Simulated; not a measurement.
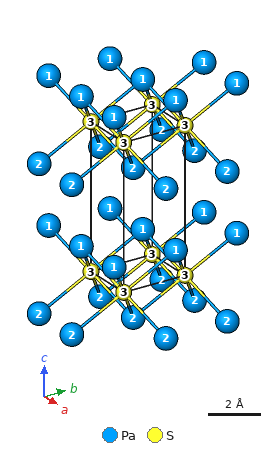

This is the input geometry for a relaxation of crystalline Pa2S (built on the antiCdI2 type) (coarse preliminary run). Style: ball-and-stick. Shown: the cell of the calculation, slightly off an axis.

Method: DFT PBEsol, scalar-relativistic, plane waves, PAW.

Input file:
```yaml
crystal:
  lattice:
    - [3.7130526728, 0.0, 0.0]
    - [-1.8565263364, 3.2155979403, 0.0]
    - [0.0, 0.0, 5.9899245948]
  atoms:
    - { symbol: Pa, position: [0.3333333333, 0.6666666667, 0.252], spin: 0.05 }
    - { symbol: Pa, position: [0.6666666667, 0.3333333333, 0.748], spin: 0.05 }
    - { symbol: S, position: [0.0, 0.0, 0.0] }
basis:
  ecutwfc: 420
  ecutrho_ratio: 4
kpoints:
  mp_grid: { grid: [6, 6, 4] }
hamiltonian:
  xc: pbesol
scf:
  occupations: { method: gaussian, width: 0.05 }
  lower_state_search: "off"
output:
  forces: true
  stress: true
  eigenvalues: true
  populations: true
magnetization:
  spin_polarized: true
relax:
  f_tol: 0.04
  max_steps: 40
  cell: { stress_tol: 0.4, fix: [volume] }
checkpoint:
  read: start.run
  write: ck
  compress: false
  write_wavefunctions: false
  write_every: 100000
```

> Predict the outcome.

The energy falls by 103 meV per atom in 5 accepted moves (6 points after the start). The largest force component goes from 1.1 to 0.0054 eV/Å. Pressure: 2.41 GPa at the start and −4.90 GPa at the end. The SCF was repeated once at an unchanged geometry on a basis and grid sized afresh for the cell, which shifted the energy by 0.7 meV per atom at most. The largest moves relative to the cell, 0.17 Å, are those of Pa1 and Pa2. Pa2 goes along −c. S stays in place. The drawn cell changes at constant volume: a = b 3.713 → 3.485 Å (−6.1 %), c 5.990 → 6.800 Å (+13.5 %). Among the contacts that change: Pa1–Pa1 3.713 → 3.485 Å, Pa1–S3 2.622 → 2.759 Å. Bond angles that change, for instance: Pa1–S3–Pa1 90.2° → 78.3°, S3–Pa1–S3 90.2° → 78.3°, Pa1–S3–Pa2 89.8° → 101.7°. The space group stays P-3m1 (No. 164). The program noted that the starting moments weren't kept. The run may lie on a higher electronic state than the lowest, so the end point isn't shown to be the ground-state structure.

History of the run:

| step | E − E(0), meV/atom | largest force component, eV/Å | pressure, GPa | note |
| --- | --- | --- | --- | --- |
| 0 | 0.00 | 1.0940 | 2.41 |  |
| 1 | -13.43 | 1.1107 | -2.02 |  |
| 2 | -79.41 | 0.0281 | -2.16 |  |
| 3 | -100.28 | 0.0450 | -4.22 |  |
| 4 | -101.42 | 0.0690 | -5.31 |  |
| 5 | -102.03 | 0.0062 | -4.94 |  |
| 6 | -102.68 | 0.0054 | -4.90 | same geometry, new basis |

Final geometry:

```
CELL_PARAMETERS angstrom
3.48484 0.00000 0.00000
-1.74242 3.01796 0.00000
0.00000 0.00000 6.80014
ATOMIC_POSITIONS crystal
Pa 0.33333 0.66667 0.27761
Pa 0.66667 0.33333 0.72239
S 0.00000 0.00000 0.00000
```

After the run, drawn alike:

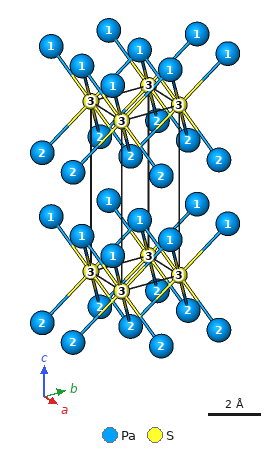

Run time: a run of the PBEsol fixed-volume relaxation behind this (3 atoms in its input) took 19 s (wall time) on 4 threads (processor not recorded). The program was a development build.
